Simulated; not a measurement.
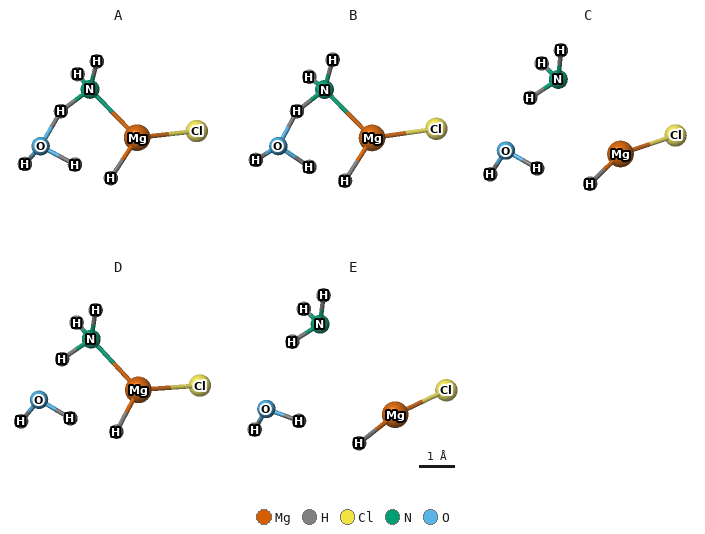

5 geometries from one relaxation of MgNH$_{6}$OCl, in shuffled order. The picture is a ball-and-stick view, seen at a tilt.

The run was meant to prepare an end point of a later path (reaction) calculation, from a guessed geometry; whether the relaxed structure still is that end point isn't judged here.

Level of theory: RKS r2SCAN-D4/STO-3G. Set-up: no spin polarisation; force threshold 0.03 eV/Å; at most 50 steps.

Put them in the order of the run, from the start to the converged end.

Answer. E, C, D, A, B. They are steps 0, 2, 5, 7, 14, at +66.3 kcal/mol, +46.2 kcal/mol, +6.37 kcal/mol, +2.05 kcal/mol relative to the last. The Mg atom moves most after the best rigid fit: 0.98 Å. Largest moves by element: Mg 0.98 Å, H 0.66 Å, Cl 0.54 Å, N 0.52 Å, O 0.47 Å. Some distances before and after: H–Mg 4.104 → 2.622 Å, H–Mg 4.098 → 2.640 Å, Mg–N 3.403 → 1.966 Å, H–Mg 3.694 → 2.423 Å. New bonds form, among them: Mg–N (3.40 → 1.97 Å). Bond angles that change, for instance: H–Mg–Cl 169.7° → 136.4°, H–N–H 101.5° → 109.9°, H–N–H 101.3° → 108.6°. The energy falls by 66.3 kcal/mol in 13 accepted moves (14 points after the start). The largest force component goes from 1.3 to 0.024 eV/Å. The line search rejected the trial step at point 9 of the run, counted from 0. The run took 57 s on 1 thread of Intel(R) Xeon(R) Processor @ 2.70GHz (shared host), peak memory 0.17 GiB.

Limits of the set-up: STO-3G is a minimal basis, so the numbers are rough.
